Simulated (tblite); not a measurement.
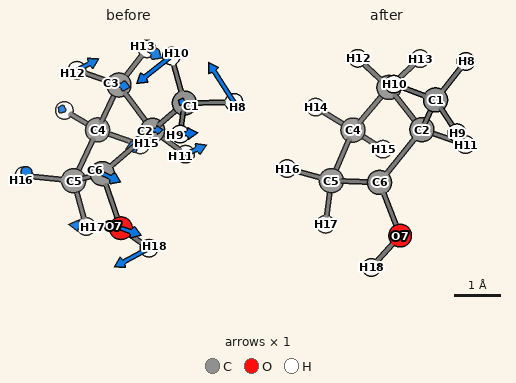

The structure of C₆H₁₁O (multiplicity 2) before (left) and after (right) a relaxation, at one scale. The blue arrows give the displacements, at their true length.

A ball-and-stick model, seen from a free direction.

Level of theory: GFN2-xTB geometry optimisation, gas phase (tblite). 

### Describe what moved and what it gained.

The atom that moves furthest after the best rigid fit is H8 (1.09 Å). Largest moves by element: H 1.09 Å, O 0.56 Å, C 0.54 Å. Near-neighbour distances that change, for instance: C1–C2 1.494 → 1.530 Å, C4–H15 1.126 → 1.091 Å, C4–C5 1.502 → 1.535 Å, C1–H8 1.119 → 1.088 Å. Bond angles that change, for instance: C2–C6–C5 101.0° → 112.2°, C5–C6–O7 112.9° → 123.1°, C2–C3–C4 97.0° → 104.6°. Among other motions, torsion angles change about C1–C2 by about 40°. The energy falls by 25.1 kcal/mol in 128 geometry steps. The run took 0.69 s on 1 thread of Intel(R) Xeon(R) Platinum 8488C (shared host).
